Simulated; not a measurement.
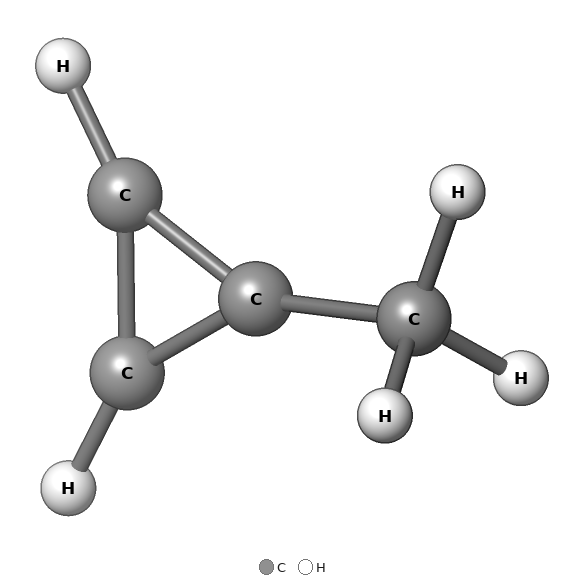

Charge +1, singlet. The computed structure is the end point of a PBE0-D4/def2-TZVP optimisation. No frequency run is at hand to confirm it as a minimum. Method: RKS PBE0-D4/def2-TZVP.

Computed properties:

The species is C4H5(+).
- dispersion correction: −9.2 kJ/mol

Cost: the PBE0-D4/def2-TZVP run behind this (9 atoms in its input) took 16 s (wall time) on 2 threads of Arm Neoverse V1. The host was shared, so the time is rough. The program was a development build.
